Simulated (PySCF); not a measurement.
# NMR shielding calculation of C₁₃H₂₀CuNO

- system: C₁₃H₂₀CuNO (Cu(acnac)(cod))
- method: GIAO PBE0/pcSseg-1 Cu:pcSseg-2 NMR shielding, non-relativistic, gas phase (PySCF 2.14.0)

The geometry comes from this level: PBE0-D3(BJ)/def2-SVP. Figures and captions count atoms from 1; the log counts them from 0 in places.

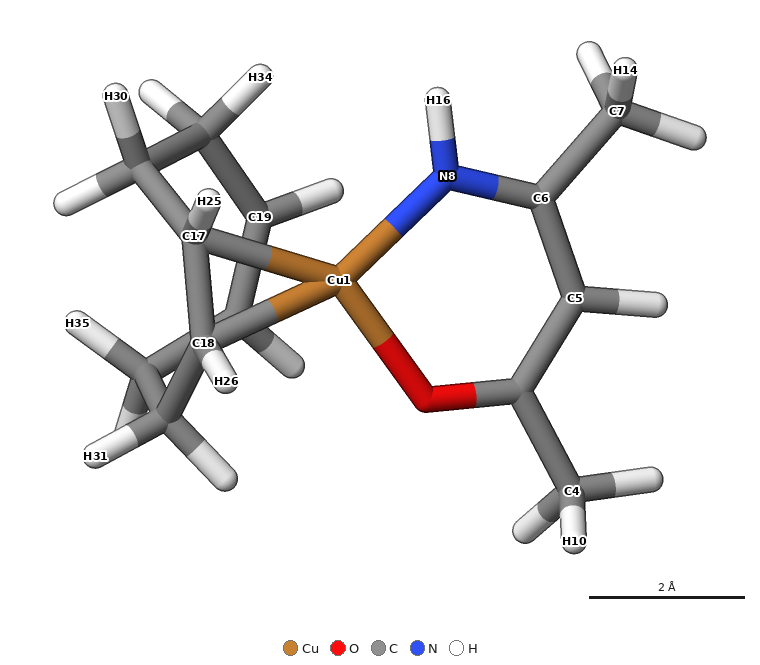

Fig. 1: The structure as given in the input (stick view, seen on its broad side; atoms are numbered from 1 in the order of the input). Sticks mark near contacts.

Input:
```
{"job": {"kind": "nmr", "xc": "PBE0", "basis": {"default": "pcSseg-1", "Cu": "pcSseg-2"}}, "charge": 0, "multiplicity": 1}
Cu     0.034178     0.895304    -0.114514
O      0.175045     0.579805     1.817905
C      1.210891     0.081198     2.347452
C      1.112261    -0.172871     3.831956
C      2.413490    -0.233968     1.693087
C      2.712336    -0.031690     0.324828
C      4.100002    -0.398143    -0.142205
N      1.866571     0.449317    -0.559759
H      2.006247    -0.653503     4.249515
H      0.942402     0.783934     4.350461
H      0.231741    -0.802959     4.031344
H      3.211105    -0.651929     2.307648
H      4.738351    -0.748412     0.678339
H      4.585646     0.472056    -0.611776
H      4.046120    -1.194299    -0.902273
H      2.279792     0.528796    -1.485031
C     -1.219451     1.574374    -1.592467
C     -1.802484     1.688668    -0.335435
C     -0.787993    -1.452488    -1.166199
C     -1.704660    -1.380989    -0.188614
C     -1.534156     0.538401    -2.655059
C     -2.841863     0.821911     0.324996
C     -0.795520    -0.800577    -2.520387
C     -2.991726    -0.610084    -0.202249
H     -0.697207     2.467693    -1.954496
H     -1.665620     2.654793     0.168545
H      0.097812    -2.062744    -0.959957
H     -1.470870    -1.903636     0.745414
H     -2.620210     0.372292    -2.699843
H     -1.269525     0.963526    -3.635617
H     -3.821784     1.332293     0.265244
H     -2.588742     0.780647     1.397909
H     -1.196385    -1.508808    -3.269671
H      0.257916    -0.644828    -2.805193
H     -3.433422    -0.604522    -1.207755
H     -3.721366    -1.128649     0.439432
```

The first line tells a small driver script what to run in PySCF; the rest is the geometry in Å.

Run as:
```bash
OMP_NUM_THREADS=2 python <driver script> task.json out
```

Output:
```
coarse grid: 134520 points
cycle   1  E = -2273.0096068236  dE =  5.482e+00  |g| = 6.518e+00  |ddm| = 5.899e+00
cycle   2  E = -2258.4649462430  dE =  1.454e+01  |g| = 1.371e+01  |ddm| = 8.678e+00
cycle   3  E = -2275.5356959261  dE = -1.707e+01  |g| = 3.961e+00  |ddm| = 7.824e+00
cycle   4  E = -2274.1981989720  dE =  1.337e+00  |g| = 3.075e+00  |ddm| = 3.961e+00
cycle   5  E = -2276.6868084642  dE = -2.489e+00  |g| = 1.027e+00  |ddm| = 3.511e+00
cycle   6  E = -2276.7887402568  dE = -1.019e-01  |g| = 8.614e-01  |ddm| = 1.633e+00
cycle   7  E = -2276.8992203608  dE = -1.105e-01  |g| = 3.734e-01  |ddm| = 7.868e-01
cycle   8  E = -2276.9184577656  dE = -1.924e-02  |g| = 6.753e-02  |ddm| = 2.205e-01
cycle   9  E = -2276.9188200914  dE = -3.623e-04  |g| = 2.948e-02  |ddm| = 6.473e-02
cycle  10  E = -2276.9190005024  dE = -1.804e-04  |g| = 8.675e-03  |ddm| = 2.853e-02
cycle  11  E = -2276.9190143648  dE = -1.386e-05  |g| = 1.946e-03  |ddm| = 8.880e-03
cycle  12  E = -2276.9190151572  dE = -7.924e-07  |g| = 7.027e-04  |ddm| = 2.599e-03
final grid: 288384 points
cycle  13  E = -2276.9192155749  dE = -9.706e-08  |g| = 1.409e-03  |ddm| = 5.290e-03
cycle  14  E = -2276.9192138467  dE =  1.728e-06  |g| = 4.211e-03  |ddm| = 3.349e-03
cycle  15  E = -2276.9192158222  dE = -1.976e-06  |g| = 9.729e-04  |ddm| = 2.112e-03
cycle  16  E = -2276.9192159425  dE = -1.203e-07  |g| = 9.905e-05  |ddm| = 6.090e-04
cycle  17  E = -2276.9192159447  dE = -2.260e-09  |g| = 1.939e-05  |ddm| = 1.058e-04
cycle  18  E = -2276.9192159448  dE = -8.367e-11  |g| = 1.078e-05  |ddm| = 2.931e-05
```

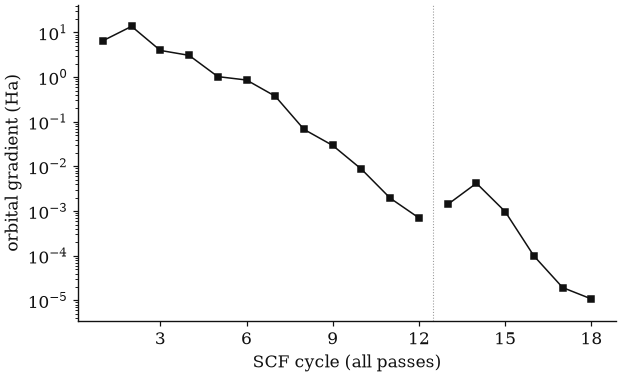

Fig. 2: Convergence of the self-consistent field: orbital gradient against the SCF cycle. The dotted line marks the change from a coarse to the final integration grid. The first 12 cycles use a coarse grid, the final grid takes over at cycle 13, and the field converges after 18 cycles in all.

```
converged SCF energy = -2276.9192159448

GIAO shielding tensors (ppm)
atom      isotropic    diamagn.    paramagn.     s11        s22        s33       span
  0 Cu      66.979    2415.875   -2348.896  -1098.127    433.089    865.974   1964.101
  1 O       -1.622     410.031    -411.653   -279.014   -142.046    416.195    695.209
  2 C       -5.288     246.792    -252.080    -96.049    -26.322    106.506    202.555
  3 C      154.790     251.539     -96.749    130.670    145.738    187.961     57.291
  4 C       85.898     263.760    -177.862     -5.799    125.259    138.235    144.035
  5 C       11.898     251.284    -239.386    -84.715    -19.615    140.025    224.740
  6 C      156.082     249.258     -93.176    125.717    151.646    190.882     65.165
  7 N       77.789     333.986    -256.197    -87.642     92.446    228.563    316.204
  8 H       29.651      29.180       0.471     25.316     29.271     34.366      9.050
  9 H       29.217      28.540       0.677     25.776     27.695     34.180      8.404
 10 H       29.328      30.810      -1.482     25.667     28.855     33.462      7.795
 11 H       26.470      35.925      -9.455     22.687     25.307     31.417      8.730
 12 H       29.798      28.555       1.243     25.066     29.108     35.220     10.154
 13 H       29.414      27.900       1.514     25.513     28.146     34.583      9.070
 14 H       29.329      29.891      -0.562     25.486     28.518     33.983      8.497
 15 H       25.644      37.738     -12.094     20.667     25.427     30.837     10.170
 16 C       91.007     256.331    -165.324     15.527    100.324    157.170    141.644
 17 C       87.667     256.992    -169.326     15.738     89.840    157.422    141.684
 18 C       44.923     260.641    -215.718    -74.231     53.877    155.124    229.354
 19 C       41.254     259.077    -217.823    -76.911     47.378    153.295    230.206
 20 C      154.550     247.866     -93.317    137.276    161.226    165.147     27.871
 21 C      148.517     245.586     -97.070    128.126    151.179    166.246     38.120
 22 C      150.522     247.819     -97.298    135.282    156.407    159.877     24.595
 23 C      155.933     249.795     -93.862    141.198    161.394    165.207     24.009
 24 H       26.438      33.130      -6.692     22.597     24.666     32.051      9.454
 25 H       26.908      33.274      -6.367     23.349     24.773     32.601      9.252
 26 H       25.632      37.352     -11.720     23.900     26.145     26.850      2.950
 27 H       25.342      36.062     -10.720     23.310     24.958     27.758      4.448
 28 H       28.581      31.188      -2.607     24.355     27.399     33.987      9.632
 29 H       29.266      29.255       0.012     24.264     27.200     36.334     12.070
 30 H       28.699      27.700       0.998     23.600     26.429     36.066     12.466
 31 H       28.369      31.594      -3.225     24.124     27.323     33.659      9.535
 32 H       28.876      28.473       0.403     24.387     25.973     36.268     11.882
 33 H       29.270      33.330      -4.060     25.527     28.025     34.260      8.734
 34 H       28.705      32.087      -3.382     24.309     28.320     33.485      9.176
 35 H       29.430      29.175       0.255     25.026     26.492     36.771     11.745
```

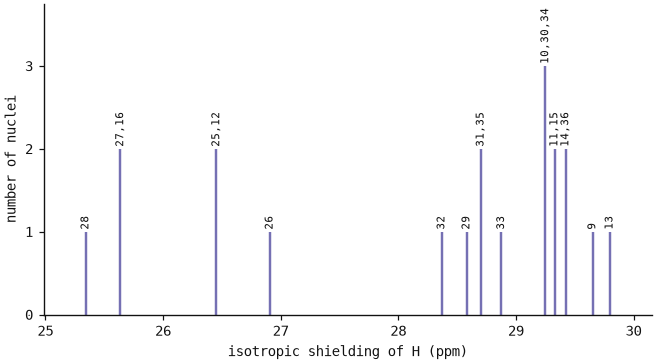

Fig. 3: Isotropic shieldings of the hydrogen nuclei in this fixed geometry, labelled by atom number; shielding grows to the right, so chemical shift grows to the left. The least shielded is H28 (25.3 ppm), the most shielded H13 (29.8 ppm).

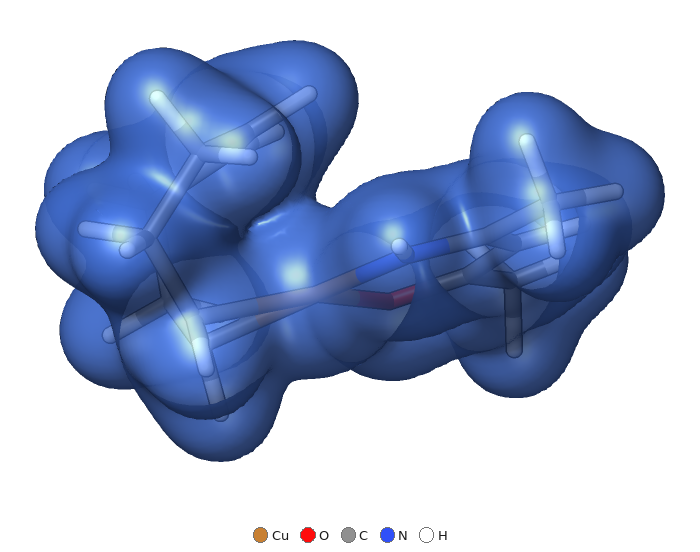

Fig. 4: Isosurface of the total electron density at 0.1 e/Å³ (blue), seen from the side. At this value the surface is in one piece. On the grid the lowest density along these lines, outside the cores, is 2.5 e/Å³ (C–O, 1.27 Å), 2.4 e/Å³ (C–N, 1.31 Å), 2.2 e/Å³ (C–C, 1.34 Å) and 0.68 e/Å³ (Cu–N, 1.94 Å).

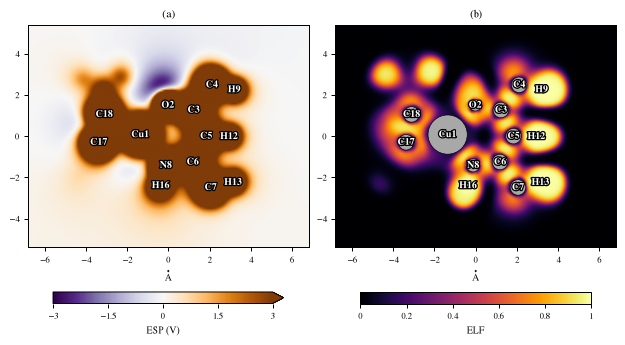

Fig. 5: (a) electrostatic potential; (b) ELF on the plane of atoms C5, C6 and N8. Grey discs, where drawn, cover atomic cores. C–O (1.27 Å): the ELF peaks at about 0.90 between the atoms; a multiple bond by its length, whose ELF region spreads away from the axis. C–N (1.31 Å): the ELF peaks at about 0.90 between the atoms (a double or triple bond). Cu–N (1.94 Å): the ELF peaks at about 0.95 in the valence shell of N, 0.6 Å from its nucleus, and is about 0.25 at the midpoint. Cu–O (1.96 Å): the ELF peaks at about 0.90 in the valence shell of O, 0.5 Å from its nucleus, and is about 0.15 at the midpoint. C–Cu (2.01 Å): the ELF peaks at about 0.75 in the valence shell of C, 0.7 Å from its nucleus, and is about 0.30 at the midpoint.

Summary:

```tsv
quantity	value
outcome	converged
total energy	−2276.919216 hartree
HOMO	−5.54 eV
LUMO	−0.39 eV
dipole moment	2.00 D
isotropic shielding, Cu	67.0 ppm
isotropic shielding, O	−1.6 ppm
isotropic shielding, C	−5.3 to 156.1 ppm
isotropic shielding, N	77.8 ppm
isotropic shielding, H	25.3 to 29.8 ppm
hardware	2 CPU threads, shared host
wall time	2.8 min (CPU time 6.3 min)
peak memory	3.6 GiB
```

Hardware used: 2 threads of Intel Xeon 6975P-C. The machine was shared with other jobs.
